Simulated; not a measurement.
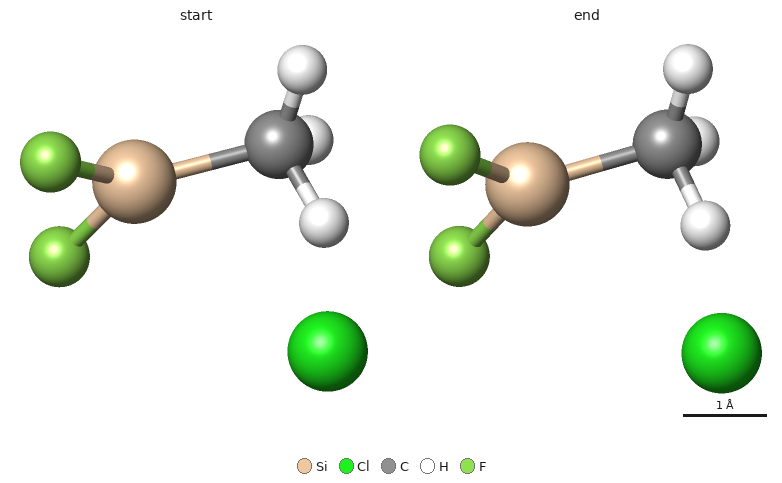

The structure of CH₃ClF₂Si before (left) and after (right) a constrained relaxation, at one scale.

A ball-and-stick model, seen at a tilt.

The reaction that was planned forms Cl2–H4 and breaks Si1–Cl2, C3–H4 (atoms numbered from 1 in input order).

All numbers below come from RKS PBE0-D4/def2-SVP. Set-up: held fixed: the distance between atoms 2 (Cl) and 4 (H), the distance between atoms 1 (Si) and 2 (Cl), the distance between atoms 3 (C) and 4 (H), counting from 1; force threshold 0.04 eV/Å; at most 150 steps.

Summarise the run.

Over 4 accepted moves (5 points after the start) the energy falls by 18.6 kJ/mol. The largest force component left free by the constraints goes from 0.66 to 0.014 eV/Å. The line search rejected the trial step at point 3 of the run, counted from 0. The largest moves after the best rigid fit, 0.14 Å, are those of F atoms. By element the largest moves are F 0.14 Å, H 0.12 Å, Cl 0.04 Å, Si 0.04 Å, C 0.03 Å. Among the contacts that change: C–Si 1.808 → 1.765 Å, C–H 1.088 → 1.099 Å, F–Si 1.579 → 1.584 Å. Bond angles that change, for instance: F–Si–F 99.2° → 109.0°, Si–C–H 101.5° → 95.4°, C–Si–F 130.2° → 125.5°.

Cost: the PBE0-D4/def2-SVP run behind this (8 atoms in its input) needed 23 s of wall time on 4 threads of Intel Xeon at 2.5 GHz. The command was `dft run in.yaml --threads 4 --pin off --events-out ev --progress --plain --max-ram 9574MiB`. The host was shared with other jobs. The program was a development build.
